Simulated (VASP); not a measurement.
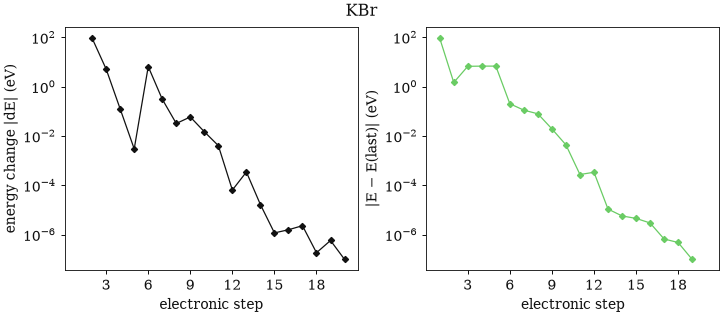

The plot shows the electronic steps of a calculation: energy change |dE|, distance of the free energy from its last value.

KBr (2 atoms in the cell), run with VASP.

INCAR
```
ENCUT = 520.000000
SIGMA = 0.010000
EDIFF = 1.00e-07
ALGO = Normal
PREC = Accurate
IBRION = -1
ISIF = 2
ISMEAR = 0
NBANDS = 15
NELM = 120
NSW = 0
LASPH = .TRUE.
LCHARG = .FALSE.
LWAVE = .FALSE.
LREAL = .FALSE.
METAGGA = MS2
```

KPOINTS
```
KPOINTS created by Atomic Simulation Environment
0
Gamma
6 6 6
0 0 0
```

POSCAR
```
K  Br
 1.0000000000000000
     4.1194005042999997    0.0000000000000000    0.0000000000000000
     0.0000000000000000    3.9762553129999998    0.0000000000000000
     0.0000000000000000    0.0000000000000000    3.9762553129999998
 K   Br
   1   1
Cartesian
  0.0000000000000000  0.0000000000000000  0.0000000000000000
  2.0597002521499999  1.9881276564999999  1.9881276564999999
```

> How did this run end?

The run converged; it took 20 steps. The energy change falls unevenly and jumps up by a factor of two or more 3 times on the way down, most sharply at step 6 (by about 3 orders of magnitude). The jump at step 6 comes where the charge density, held fixed for the first 5 steps, starts to be updated.

> What is the energy change at the start and at the end?

It starts near 90 and ends near 10⁻⁷ eV.

Run time: the VASP run behind this (2 atoms in its input) took 58 s of wall time on one MPI rank of Intel Xeon 6975P-C. Launch command: `mpirun -np 1 vasp_std`. The host was shared, so the time is rough.
